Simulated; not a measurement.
# Simulated STM of Ir(110)-(2x1)-Ag surface alloy, part 3 of 3

Aim: Tersoff-Hamann images and vacuum spectra of Ir(110)-(2x1)-Ag surface alloy.

Plane-wave DFT, PBE-D3(BJ), built-in PAW (the session's first sound run).

So far, work function, upper face (eV): step 2 (relaxation) 4.67; step 3 (images and spectra) 4.66.

## 5. Varying the input

This step: plane-wave DFT, PBE-D3(BJ), built-in PAW; Tersoff-Hamann images, but for the change named below.

Another changed input: it repeats the earlier run that gave the images with accuracy to high and hamiltonian.pseudopotentials to kind: nc, accuracy: standard; its output block differs too.

Input file input.yaml:

```yaml
crystal:
  lattice:
    - [3.84, 0.0, 0.0]
    - [0.0, 5.4305800795, 0.0]
    - [0.0, 0.0, 22.7945800795]
  atoms:
    - { symbol: Ir, position: [0.0, 0.0, 0.3728956607] }
    - { symbol: Ir, position: [0.0, 0.5, 0.3728956607] }
    - { symbol: Ir, position: [0.5, 0.25, 0.4324556533] }
    - { symbol: Ir, position: [0.5, 0.75, 0.4324556533] }
    - { symbol: Ir, position: [0.0, 0.0, 0.4903684069] }
    - { symbol: Ir, position: [0.0, 0.5, 0.4889244723] }
    - { symbol: Ir, position: [0.5, 0.2489236123, 0.5515021102] }
    - { symbol: Ir, position: [0.5, 0.7510763877, 0.5515021102] }
    - { symbol: Ir, position: [0.0, 0.0, 0.6046621485] }
    - { symbol: Ag, position: [0.0, 0.5, 0.6207605822] }
kpoints:
  mp_grid: { grid: [16, 12, 1] }
hamiltonian:
  xc: pbe
  dispersion: d3bj
  pseudopotentials: { kind: nc, accuracy: standard }
scf:
  occupations: { method: fermi_dirac, width: 0.05 }
  convergence: { dr2_threshold: 1.0e-09 }
  n_extra_bands: 22
efield:
  axis: 3
  dipole_correction: true
  ramp_position: 0.97
  ramp_width: 0.06
output:
  band_densities: [{ e_range: [-0.4, 0] }, { e_range: [0, 0.4] }]
  write_potential: true
  write_density: true
  volumetric_format: npy
accuracy: high
```

Launch:

```
dft run input.yaml --threads 4 --pin off --max-ram 6144MiB --backend cpu --events-out ev --progress --plain --runs-dir out
```

Numbers of over 12 decimals in the logs are rounded to 6 here.

The program printed:

```text
[...]
Crystal: 10 atoms, lattice volume = 475.345 Å³
Basis set: ecut = 1115.666836 eV, 40273 PW (Γ)
Bands: 108, of which v1, the nominal top of the filled ones, is band 86 counted from 1 (85 counted from 0)
Symmetry: 4 space group operations
[...]
k-points: 63 of 192
[...]
SCF iter  15: F=-32418.265146 eV  HF=-32418.265146 eV  |F-HF|=6.98e-10  |Δ(HF+E_count)|=   1.17e-9  Δρ=2.25e-7  dr2=9.44e-10  ethr=3.95e-12 (applied; sched 1.00e-12)  p=0.027 e·Å  D=1.04e-2 V/Å  ΔV_dip=-0.24 eV  dr2_dipole=2.57e-13  V_vac-E_F(+/−)=4.67/4.90 eV  ⟨swp⟩=2.0  Hψ=12447  notcnv=0
SCF 1 converged in 15 iterations: F = -32418.265146 eV  dr2 = 9.44e-10
WARN: The input density's exchange-correlation potential varies sharply where the density is thin. Do not read a vacuum level from v_tot or v_xc, or from such a field of the output density. On a cell that repeats whose density bears no net charge and no dipole along the vacuum's axis use v_es (v_loc + v_h of the components); under efield.dipole_correction with no amplitude use v_es + v_field, which holds any external [...]
SCF converged after 15 iterations
an eigenvalue changed by more than its tolerance at an iteration that met the thresholds in force, so the SCF went on 2 times, its first undamped step at iteration 12: the last check was not made
the last check of whether an eigenvalue changes by more than its tolerance under the output density was not made (no_room)
Free energy (F): -32418.265146 eV
[...]
Internal energy: -32418.149067 eV  (E = F + TS)
E sigma→0 (E₀):  -32418.207106 eV
Entropy (-TS):   -0.116078 eV (-11.608 meV/atom)
Fermi energy:    4.164064 eV
Dipole field:    D = 0.010367 V/Å  (p = 0.027232 e·Å, saw-weighted, corrected)
Work function:   Φ+ = 4.6670 eV   Φ− = 4.9033 eV
[...]
--- Band table (eV; the first three rows and the last of 63) ---
  k-point 0: bands = [... 82 lower, 4.0507, 4.0642, 4.3404, 4.4549, 4.5380, 4.7321, 4.7369, 4.9673, ... 18 higher]
  k-point 1: bands = [... 82 lower, 4.0478, 4.0479, 4.3415, 4.3775, 4.5409, 4.7109, 4.7803, 4.8855, ... 18 higher]
  k-point 2: bands = [... 82 lower, 3.9270, 3.9841, 4.2770, 4.3611, 4.4807, 4.6056, 4.7257, 4.8554, ... 18 higher]
  k-point 62: bands = [... 82 lower, 3.3401, 3.3557, 3.4592, 3.5271, 3.9465, 4.1288, 4.1727, 4.5528, ... 18 higher]
--- Band densities, each state counted as filled ---
  window                                       electrons  max residual (eV)  cut levels
  e_range: [-0.4, 0]                            5.385417             8.0e-6           0
  e_range: [0, 0.4]                             5.968750             8.6e-6           0
```

The job ended after 20 min (4 threads of Arm Neoverse V1, shared host; peak memory 5.7 GiB; 76 min of CPU time).

This step gave:

```
energy at zero smearing        : -32418.2071 eV
work function, upper face      : 4.667 eV
work function, lower face      : 4.903 eV
dipole along the normal        : 0.02723 e·Å
decay constant at -0.4 V       : 1.180 Å⁻¹
step between the vacuum levels : -0.2363 eV
```

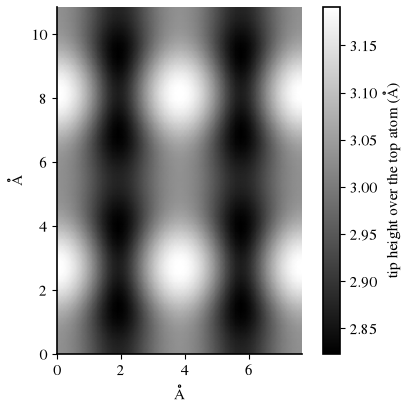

Tip height over the top atom over a1 and a2. Constant current at the density 7.247e-05 e/Å^3, sample bias -0.4 V. The cell is repeated, with its origin at the lower left corner.

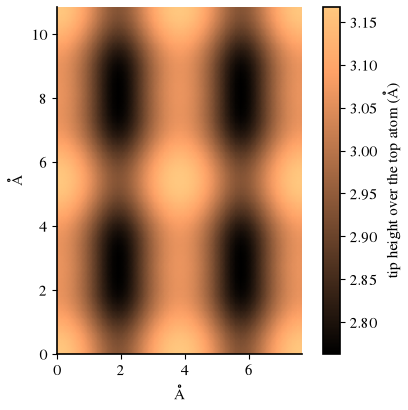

Tip height over the top atom over a1 and a2. Constant current at the density 1.356e-04 e/Å^3, sample bias +0.4 V. The cell is repeated, with its origin at the lower left corner.

```csv
quantity,this run,earlier run,difference
"work function, upper face (eV)",4.667,4.665,0.0024
"work function, lower face (eV)",4.903,4.898,0.0050
dipole along the normal (e·Å),0.02723,0.02693,3.0e-4
decay constant at -0.4 V (Å⁻¹),1.180,1.181,-7.9e-4
"corrugation at -0.4 V, setpoint from 3 Å (Å)",0.3731,0.3716,0.0016
decay constant at +0.4 V (Å⁻¹),1.088,1.088,-4.7e-5
"corrugation at +0.4 V, setpoint from 3 Å (Å)",0.4080,0.4039,0.0041
```

What moves beyond 0.01 in its unit (for the dipole 0.5 % and 5e-5 e·Å, for corrugations under 0.1 Å a tenth of their size): dipole along the normal (+0.000298 e·Å).

## 6. Outcome

* work function: 4.66 eV
* filled states, sample bias -0.05 V, setpoint the mean density at 3 Å: corrugation 0.60 Å, highest over Ag
* filled states, sample bias -0.05 V, setpoint the mean density at 5 Å: corrugation 0.20 Å, highest over Ag
* filled states, sample bias -0.4 V, setpoint the mean density at 3 Å: corrugation 0.37 Å, highest over Ag
* filled states, sample bias -0.4 V, setpoint the mean density at 5 Å: corrugation 0.13 Å, highest over Ag
* filled states, sample bias -1.2 V, setpoint the mean density at 3 Å: corrugation 0.38 Å, highest over Ag
* filled states, sample bias -1.2 V, setpoint the mean density at 5 Å: corrugation 0.14 Å, highest over Ag
* empty states, sample bias +0.05 V, setpoint the mean density at 3 Å: corrugation 0.27 Å, highest over Ag
* empty states, sample bias +0.05 V, setpoint the mean density at 5 Å: corrugation 0.061 Å, highest over Ag
* empty states, sample bias +0.4 V, setpoint the mean density at 3 Å: corrugation 0.40 Å, highest over Ir
* empty states, sample bias +0.4 V, setpoint the mean density at 5 Å: corrugation 0.10 Å, highest over Ir
* empty states, sample bias +1.2 V, setpoint the mean density at 3 Å: corrugation 0.53 Å, highest over Ir
* empty states, sample bias +1.2 V, setpoint the mean density at 5 Å: corrugation 0.20 Å, highest over Ir

In words: The bright spots lie over Ag in the filled states and over Ag or, by bias and height, over Ir in the empty states, with corrugations from 0.061 to 0.60 Å. Between 3 and 5 Å the density falls as exp(−2κz) with κ from 1.09 to 1.22 Å⁻¹, so the current drops by a factor of 8.8 to 12 per ångström. Windows of 0.1 eV or less hold few states of the mesh, so their images are sensitive to sampling. The Tersoff-Hamann model takes an s-wave tip and leaves out forces between tip and sample. The in-plane cell was held at the value typed in, not relaxed. Spin-orbit coupling is left out, which matters for the bands of elements this heavy.

[Logs are printed without paths, hosts, clocks, repeated set-up lines and the standing remarks that a program may print on its own settings, such as how far it seeks lower states.]

[Hosts, paths, dates, database ids (printed as entryN), source tags and the programs' standing remarks are cut or masked in the printed files.]
